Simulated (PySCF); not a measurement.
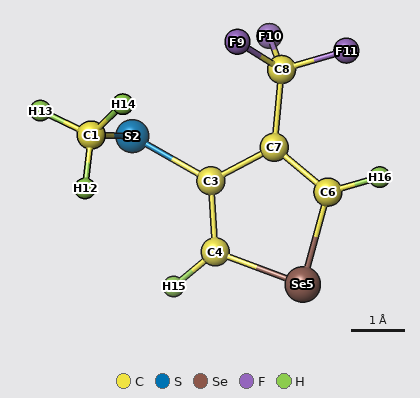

The structure as given in the input (ball-and-stick view, seen at a tilt; atoms are numbered from 1 in the order of the input). Bond lengths as drawn: C–C 1.36 to 1.50 Å, C–F 1.34 to 1.35 Å, C–H 1.07 to 1.09 Å, C–S 1.78 to 1.82 Å and C–Se 1.84 to 1.85 Å.

# NMR shielding calculation of C6H5F3SSe

The run: NMR shielding calculation of C6H5F3SSe, SMILES CSc1c[se]cc1C(F)(F)F. Method and program: GIAO PBE0/pcSseg-1 NMR shielding, non-relativistic, gas phase (PySCF 2.14.0).

The geometry comes from this level: GFN2-xTB. Figures and captions count atoms from 1; the log counts them from 0 in places.

The program's output
```
coarse grid: 72992 points
cycle   1  E = -3329.4595659918  dE =  9.878e-01  |g| = 1.125e+00  |ddm| = 4.287e+00
cycle   2  E = -3329.3329347338  dE =  1.266e-01  |g| = 1.388e+00  |ddm| = 1.364e+00
cycle   3  E = -3329.6096021238  dE = -2.767e-01  |g| = 1.588e-01  |ddm| = 8.740e-01
cycle   4  E = -3329.6127425889  dE = -3.140e-03  |g| = 6.562e-02  |ddm| = 1.575e-01
cycle   5  E = -3329.6134814234  dE = -7.388e-04  |g| = 2.259e-02  |ddm| = 8.205e-02
cycle   6  E = -3329.6136163391  dE = -1.349e-04  |g| = 5.645e-03  |ddm| = 2.882e-02
cycle   7  E = -3329.6136236855  dE = -7.346e-06  |g| = 1.835e-03  |ddm| = 7.257e-03
final grid: 153744 points
cycle   8  E = -3329.6136620351  dE =  8.829e-07  |g| = 2.685e-03  |ddm| = 5.228e-03
cycle   9  E = -3329.6136590416  dE =  2.994e-06  |g| = 4.334e-03  |ddm| = 6.258e-03
cycle  10  E = -3329.6136637151  dE = -4.674e-06  |g| = 5.314e-04  |ddm| = 3.965e-03
cycle  11  E = -3329.6136637924  dE = -7.725e-08  |g| = 5.919e-05  |ddm| = 6.423e-04
cycle  12  E = -3329.6136637930  dE = -6.485e-10  |g| = 1.265e-05  |ddm| = 6.138e-05
```

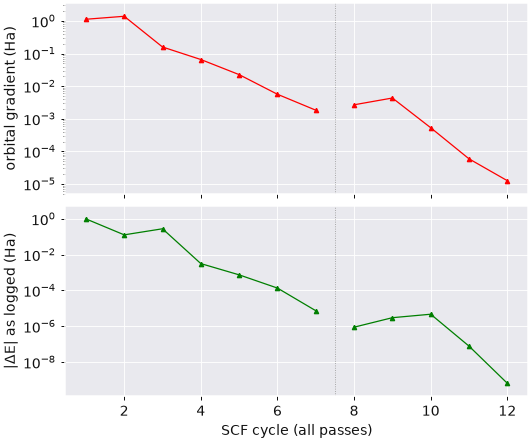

Convergence of the self-consistent field: orbital gradient and size of the energy change against the SCF cycle. The dotted line marks the change from a coarse to the final integration grid. The first 7 cycles use a coarse grid, the final grid takes over at cycle 8, and the field converges after 12 cycles in all.

```
converged SCF energy = -3329.6136637930

GIAO shielding tensors (ppm)
atom      isotropic    diamagn.    paramagn.     s11        s22        s33       span
  0 C      157.481     249.953     -92.472    134.795    151.833    185.813     51.018
  1 S      541.089    1055.998    -514.909    385.236    469.980    768.050    382.814
  2 C       43.992     256.000    -212.009    -36.502     38.257    130.219    166.721
  3 C       35.779     254.305    -218.526    -55.230     34.477    128.089    183.318
  4 Se    1176.293    2996.854   -1820.561    839.849   1239.882   1449.148    609.299
  5 C       40.808     250.561    -209.753    -52.757     29.497    145.685    198.442
  6 C       45.272     261.454    -216.182    -27.454     41.587    121.683    149.136
  7 C       55.744     236.680    -180.936     49.584     52.272     65.377     15.793
  8 F      243.317     475.759    -232.441    162.919    230.489    336.544    173.624
  9 F      242.148     472.737    -230.590    164.561    233.717    328.165    163.605
 10 F      257.296     470.710    -213.414    181.564    237.271    353.053    171.489
 11 H       29.472      30.074      -0.602     24.134     28.453     35.829     11.694
 12 H       29.723      28.560       1.163     25.299     25.358     38.513     13.214
 13 H       28.845      30.479      -1.634     22.643     29.832     34.061     11.418
 14 H       23.696      31.677      -7.981     19.897     23.886     27.305      7.408
 15 H       23.489      30.726      -7.238     19.396     23.344     27.726      8.331
```

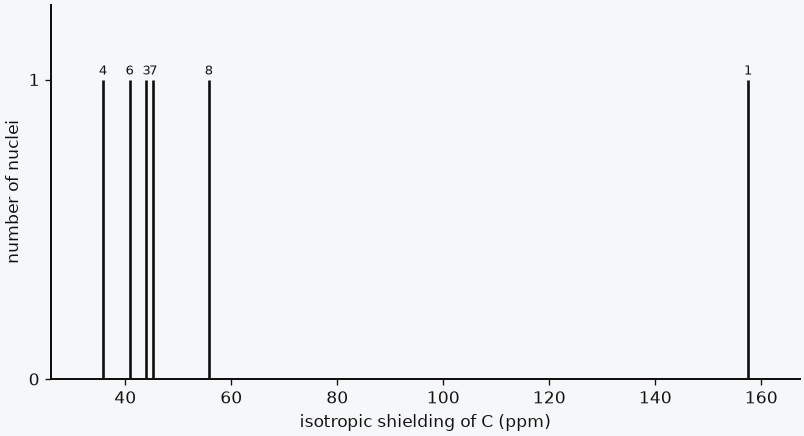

Isotropic shieldings of the carbon nuclei in this fixed geometry, labelled by atom number; shielding grows to the right, so chemical shift grows to the left. The least shielded is C4 (35.8 ppm), the most shielded C1 (157.5 ppm).

This output came from the following input.

The input
```
{"job": {"xc": "PBE0", "basis": "pcSseg-1", "kind": "nmr", "pop": false}, "charge": 0, "multiplicity": 1}
C      2.392305    -0.757301     0.118999
S      1.263987    -0.708837    -1.311718
C      0.108543     0.493237    -0.697520
C      0.287587     1.823748    -0.912013
Se    -1.062319     2.847352    -0.173743
C     -1.814250     1.266260     0.398468
C     -1.075034     0.181469     0.033529
C     -1.476541    -1.217170     0.377761
F     -0.566951    -1.837328     1.153474
F     -1.651916    -1.995111    -0.698340
F     -2.631264    -1.253503     1.063302
H      2.791237     0.236705     0.298121
H      3.190159    -1.439824    -0.153621
H      1.863469    -1.130141     0.990486
H      1.107949     2.260027    -1.452129
H     -2.734562     1.239361     0.953533
```

The first line tells a small driver script what to run in PySCF; the rest is the geometry in Å.

Command:
```bash
OMP_NUM_THREADS=1 python <driver script> task.json out
```

Summary

```json
{"quantity": "outcome", "value": "converged"}
{"quantity": "total energy", "value": "−3329.613664 hartree"}
{"quantity": "HOMO", "value": "−6.82 eV"}
{"quantity": "LUMO", "value": "−1.36 eV"}
{"quantity": "dipole moment", "value": "3.32 D"}
{"quantity": "isotropic shielding, C", "value": "35.8 to 157.5 ppm"}
{"quantity": "isotropic shielding, S", "value": "541.1 ppm"}
{"quantity": "isotropic shielding, Se", "value": "1176.3 ppm"}
{"quantity": "isotropic shielding, F", "value": "242.1 to 257.3 ppm"}
{"quantity": "isotropic shielding, H", "value": "23.5 to 29.7 ppm"}
{"quantity": "hardware", "value": "1 CPU thread, shared host"}
{"quantity": "wall time", "value": "48 s"}
{"quantity": "peak memory", "value": "1.1 GiB"}
```

Spin–orbit coupling is left out, which matters for the heavy atoms.

Hardware: one thread of AMD EPYC 7B13. The machine was shared with other jobs.
